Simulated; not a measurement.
Input file:

```
crystal:
  periodic: [false, false, false]
  atoms:
    - { symbol: O, position_ang: [-2.2359, -0.206, -0.2627] }
    - { symbol: Si, position_ang: [-0.8207, -0.6869, -0.8671] }
    - { symbol: Si, position_ang: [0.9638, 0.4303, 0.103] }
    - { symbol: O, position_ang: [0.993, 0.3775, 1.7742] }
    - { symbol: F, position_ang: [2.3978, -0.2409, -0.3156] }
    - { symbol: Br, position_ang: [1.0316, 2.5827, -0.4483] }
    - { symbol: H, position_ang: [-2.4557, -0.39, 0.6517] }
    - { symbol: H, position_ang: [-0.7768, -0.492, -2.3484] }
    - { symbol: H, position_ang: [-0.7326, -2.1217, -0.5304] }
    - { symbol: H, position_ang: [1.7185, 0.6957, 2.2465] }
basis:
  gaussian: { orbitals: def2-SVP }
hamiltonian:
  xc: pbe
  dispersion: d4
relax:
  f_tol: 0.015
  max_steps: 40
output:
  orbitals: {}
```

Launched as:

```sh
dft run input.yaml --threads 2 --pin off --max-ram 3072MiB --backend cpu --events-out ev --progress --plain --runs-dir out
```

The fields are those of the relaxed geometry.

Level of theory: RKS PBE-D4/def2-SVP.

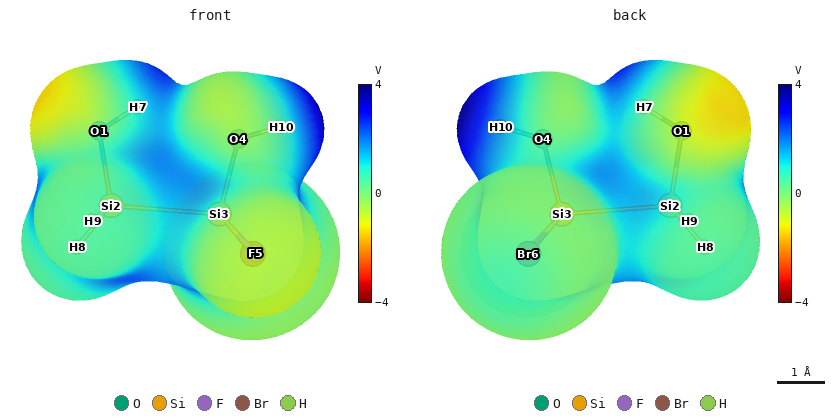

BrFH4O2Si2 (SMILES O[SiH2][Si](O)(F)Br). The electrostatic potential painted on the density surface at 0.004 e/bohr³, seen from the front and from behind; red is negative and blue positive.

Q: Which sites attract a positive test charge, and which a negative one?

A: A positive charge is drawn to the negative regions and a negative charge to the positive ones. The most negative region (about −1.4 V, or −32 kcal/mol for a unit charge) lies over O1, the most positive (about +3.7 V, or +85 kcal/mol for a unit charge) over H10. Br6 shows a σ-hole: about +0.7 V, or +16 kcal/mol for a unit charge at the tip opposite its bond, against about −0.1 V on its flanks. O1 is a likely acceptor of a hydrogen bond.

The PBE-D4/def2-SVP relaxation behind this (10 atoms in its input) took 77 s of wall time on 2 threads of Arm Neoverse V1, with a peak memory of 0.19 GiB. The host was shared, so the time is rough. The program was a development build.
